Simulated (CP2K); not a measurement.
# CH7AsN2 (SMILES C[As](N)N) at PM6

What is the energy change on altering one bond length of CH7AsN2 at PM6? 

Program for the calculation: CP2K 2026.2.

4 further runs of the same task are left out: 3 that didn't finish, 1 set aside as unsound or not needed.

### Step 1. The molecule

CH7AsN2: 11 atoms, total charge 0, spin state singlet. As SMILES, `C[As](N)N`. The shape comes from a force field and isn't a relaxed structure. This is one conformer, not always the lowest.

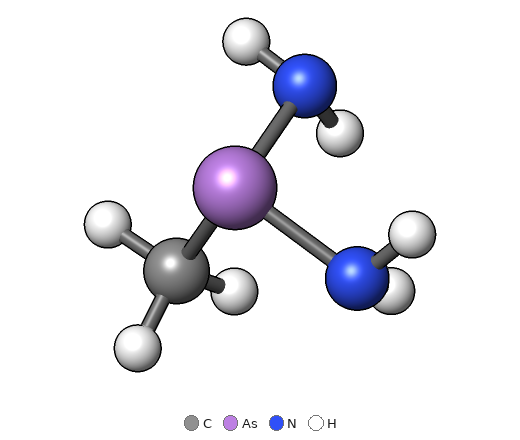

The structure, seen from a chosen angle (carbon grey, arsenic purple, nitrogen blue, hydrogen white).

### Step 2. Energy and gradient at PM6

calc.inp reads:

```
&FORCE_EVAL
  METHOD Quickstep
  &DFT
    CHARGE 0
    MULTIPLICITY 1
    &QS
      METHOD PM6
      EPS_DEFAULT 1.0E-10
      &SE
        &COULOMB
          CUTOFF [angstrom] 50
          RC_RANGE [angstrom] 0
        &END COULOMB
        &EXCHANGE
          CUTOFF [angstrom] 50
          RC_RANGE [angstrom] 0
        &END EXCHANGE
      &END SE
    &END QS
    &POISSON
      PERIODIC NONE
      POISSON_SOLVER ANALYTIC
    &END POISSON
    # self-consistent field
    &SCF
      SCF_GUESS ATOMIC
      EPS_SCF 1.0E-07
      MAX_SCF 100
      ADDED_MOS 8
      &DIAGONALIZATION
        ALGORITHM STANDARD
      &END DIAGONALIZATION
      &MIXING
        METHOD DIRECT_P_MIXING
        ALPHA 0.4
      &END MIXING
    &END SCF
    # extra output
    &PRINT
      &MOMENTS
        PERIODIC F
        REFERENCE COM
        MAX_MOMENT 1
      &END MOMENTS
      &MO ON
        ENERGIES T
        OCCUPATION_NUMBERS T
        NDIGITS 6
        &EACH
          QS_SCF 0
        &END EACH
        ADD_LAST NUMERIC
      &END MO
      &HIRSHFELD OFF
      &END HIRSHFELD
    &END PRINT
  &END DFT
  # structure
  &SUBSYS
    &CELL
      ABC [angstrom] 13 13.3 13.6
      PERIODIC NONE
    &END CELL
    &COORD
      C     -0.751000     1.146300     0.144600
      As     1.041500     0.477500     0.123000
      N      0.636000    -0.843600     1.430300
      N      0.795900    -0.700100    -1.336500
      H     -0.942000     1.836300    -0.770500
      H     -0.955700     1.804700     1.052800
      H     -1.515900     0.370400     0.108000
      H      1.501400    -1.506300     1.419600
      H     -0.182000    -1.356600     1.202300
      H      0.657700    -0.122700    -2.170800
      H     -0.220400    -1.163000    -1.182300
    &END COORD
    &TOPOLOGY
      &CENTER_COORDINATES
      &END CENTER_COORDINATES
    &END TOPOLOGY
  &END SUBSYS
  &PRINT
    &FORCES ON
    &END FORCES
  &END PRINT
&END FORCE_EVAL
&GLOBAL
  PROJECT_NAME calc
  RUN_TYPE ENERGY_FORCE
  PRINT_LEVEL MEDIUM
&END GLOBAL
```

Command:

```
$ OMP_NUM_THREADS=1 cp2k.psmp calc.inp > calc.out
```

Log, shortened:

```text
CP2K| version string:                                       CP2K version 2026.2
[...]
 GLOBAL| Method name                                                        CP2K
[...]
 GLOBAL| Run type                                                   ENERGY_FORCE
[...]
                             - Atoms:                                         11
[...]
                             - Spherical basis functions:                     28
[...]
 Number of electrons:                                                         26
[...]
     1 P_Mix/Diag. 0.40E+00    0.0     0.80854863       -19.0661467292 -1.91E+01
[...]
    18 DIIS/Diag.  0.87E-07    0.0     0.00000009       -25.7535744796 -1.92E-13
  *** SCF run converged in    18 steps ***
  Core-core repulsion energy [eV]:                           1629.44612151807360
  Core Hamiltonian energy [eV]:                             -1136.97633590395162
  Two-electron integral energy [eV]:                        -2386.52037291503984
  Electronic energy [eV]:                                   -2330.23652236147154
  Total energy [eV]:                                         -700.79040084339772
  Atomic reference energy [eV]:                               702.92327411657902
  Heat of formation [kcal/mol]:                                49.18523003251286
[...]
 SE_DIPOLE| Moment [Debye]          1.86927700      -1.03225151       1.37579110
 SE_DIPOLE| Derivative [a.u.]       0.00000000       0.00000000       0.00000000
 ENERGY| Total FORCE_EVAL ( QS ) energy [hartree]            -25.753574479621726
 FORCES| Atomic forces [hartree/bohr]
 FORCES|   Atom     x               y               z               |f|
 FORCES|      1 -1.26887566E-02  4.56305907E-02 -1.37941998E-02   4.93298621E-02
 FORCES|      2 -1.08861699E-02 -3.62838191E-02  1.32808810E-02   4.01423221E-02
 FORCES|      3  5.67900640E-02  1.08235086E-02 -1.38601547E-02   5.94505139E-02
 FORCES|      4 -4.17543683E-02  7.33330436E-03  1.52970139E-02   4.50688724E-02
 FORCES|      5  2.00125901E-03 -1.57056293E-02  2.27860020E-02   2.77465983E-02
 FORCES|      6  2.09358371E-03 -1.31647248E-02 -1.44267407E-02   1.96424010E-02
 FORCES|      7 -3.32347379E-03  1.77735333E-03  2.56318204E-03   4.55789042E-03
 FORCES|      8 -3.15060935E-02  9.87071484E-03  7.01630057E-03   3.37534208E-02
 FORCES|      9 -6.63202730E-03 -1.25351313E-02  2.08522127E-03   1.43339266E-02
 FORCES|     10  2.92723378E-03 -9.14981194E-03 -7.36543955E-03   1.21052656E-02
 FORCES|     11  4.29787489E-02  1.14036446E-02 -1.35820661E-02   4.64939618E-02
 FORCES| Sum    -6.93889390E-17 -7.07767178E-16  4.96130914E-16
 FORCES| Total atomic force                                       8.67118843E-16
[...]
```

Wall time 0.28 s (1 thread of Arm Neoverse V1, shared host).

### Step 3. The distorted shape

calc.inp reads:

```
&GLOBAL
  PROJECT calc
  RUN_TYPE ENERGY_FORCE
  PRINT_LEVEL MEDIUM
&END GLOBAL

&FORCE_EVAL
  METHOD Quickstep
  &DFT
    &QS
      METHOD PM6
      EPS_DEFAULT 1.0E-10
      &SE
        &COULOMB
          CUTOFF [angstrom] 50
          RC_RANGE [angstrom] 0
        &END COULOMB
        &EXCHANGE
          CUTOFF [angstrom] 50
          RC_RANGE [angstrom] 0
        &END EXCHANGE
      &END SE
    &END QS
    &POISSON
      PERIODIC NONE
      POISSON_SOLVER ANALYTIC
    &END POISSON
    &SCF
      SCF_GUESS ATOMIC
      EPS_SCF 1.0E-07
      MAX_SCF 100
      ADDED_MOS 8
      &DIAGONALIZATION
        ALGORITHM STANDARD
      &END DIAGONALIZATION
      &MIXING
        METHOD DIRECT_P_MIXING
        ALPHA 0.4
      &END MIXING
    &END SCF
    &PRINT
      &MOMENTS
        PERIODIC F
        REFERENCE COM
        MAX_MOMENT 1
      &END MOMENTS
      &MO ON
        ENERGIES T
        OCCUPATION_NUMBERS T
        NDIGITS 6
        &EACH
          QS_SCF 0
        &END EACH
        ADD_LAST NUMERIC
      &END MO
      &HIRSHFELD OFF
      &END HIRSHFELD
    &END PRINT
  &END DFT
  &SUBSYS
    &CELL
      ABC 13 13.7 13.8
      PERIODIC NONE
    &END CELL
    &COORD
      C     -0.628186     0.751280    -0.400292
      As     1.164314     0.082480    -0.421892
      N      0.758814    -1.238620     0.885408
      N      0.918714    -1.095120    -1.881392
      H     -0.819186     1.441280    -1.315392
      H     -0.955700     1.804700     1.052800
      H     -1.393086    -0.024620    -0.436892
      H      1.624214    -1.901320     0.874708
      H     -0.059186    -1.751620     0.657408
      H      0.780514    -0.517720    -2.715692
      H     -0.097586    -1.558020    -1.727192
    &END COORD
    &TOPOLOGY
      &CENTER_COORDINATES
      &END CENTER_COORDINATES
    &END TOPOLOGY
  &END SUBSYS
  &PRINT
    &FORCES ON
    &END FORCES
  &END PRINT
&END FORCE_EVAL
```

Command:

```
$ OMP_NUM_THREADS=1 cp2k.psmp -i calc.inp -o calc.out
```

Log, shortened:

```text
CP2K| version string:                                       CP2K version 2026.2
[...]
 GLOBAL| Method name                                                        CP2K
[...]
 GLOBAL| Run type                                                   ENERGY_FORCE
[...]
                             - Atoms:                                         11
[...]
                             - Spherical basis functions:                     28
[...]
 Number of electrons:                                                         26
[...]
     1 P_Mix/Diag. 0.40E+00    0.0     0.80697715       -19.2228545672 -1.92E+01
[...]
    21 DIIS/Diag.  0.55E-07    0.0     0.00000007       -25.6297614955 -2.84E-14
  *** SCF run converged in    21 steps ***
  Core-core repulsion energy [eV]:                           1602.95742251098341
  Core Hamiltonian energy [eV]:                             -1130.65650493002704
  Two-electron integral energy [eV]:                        -2339.44439157577335
  Electronic energy [eV]:                                   -2300.37870071791349
  Total energy [eV]:                                         -697.42127820693031
  Atomic reference energy [eV]:                               702.92327411657902
  Heat of formation [kcal/mol]:                               126.87904989797002
[...]
 SE_DIPOLE| Moment [Debye]          2.16441624      -1.58869659       0.79265409
 SE_DIPOLE| Derivative [a.u.]       0.00000000       0.00000000       0.00000000
 ENERGY| Total FORCE_EVAL ( QS ) energy [hartree]            -25.629761495532911
[...]
```

Wall time 0.28 s (1 thread of Arm Neoverse V1, shared host).

### Step 4. Results

Level: PM6.

```
                                                         quantity           value
                                        first shape: total energy    -25.75357 Eh
                                       first shape: dipole moment          2.54 D
                                         first shape: HOMO energy        -9.18 eV
                                         first shape: LUMO energy         1.33 eV
                                       first shape: HOMO–LUMO gap        10.51 eV
           first shape: heat of formation at this unrelaxed shape   49.2 kcal/mol
                            first shape: largest force on an atom      3.057 eV/Å
                                    distorted shape: total energy    -25.62976 Eh
                                   distorted shape: dipole moment          2.80 D
                                     distorted shape: HOMO energy        -8.95 eV
                                     distorted shape: LUMO energy         0.95 eV
                                   distorted shape: HOMO–LUMO gap         9.90 eV
       distorted shape: heat of formation at this unrelaxed shape  126.9 kcal/mol
                        distorted shape: largest force on an atom      5.859 eV/Å
energy change with the C1–H6 bond stretched from 1.140 to 1.824 Å        3.369 eV
```

One bond (distorted shape) is far stretched, which a spin-restricted single reference describes badly. With the C1–H6 bond stretched from 1.140 to 1.824 Å the energy rises by 3.37 eV (78 kcal/mol). The first shape isn't relaxed at this level, so the change isn't measured from a minimum. A restricted reference can't describe the breaking bond well at this length. The largest force (first shape) is 3.06 eV/Å: the shape isn't a stationary point for this species at this level.
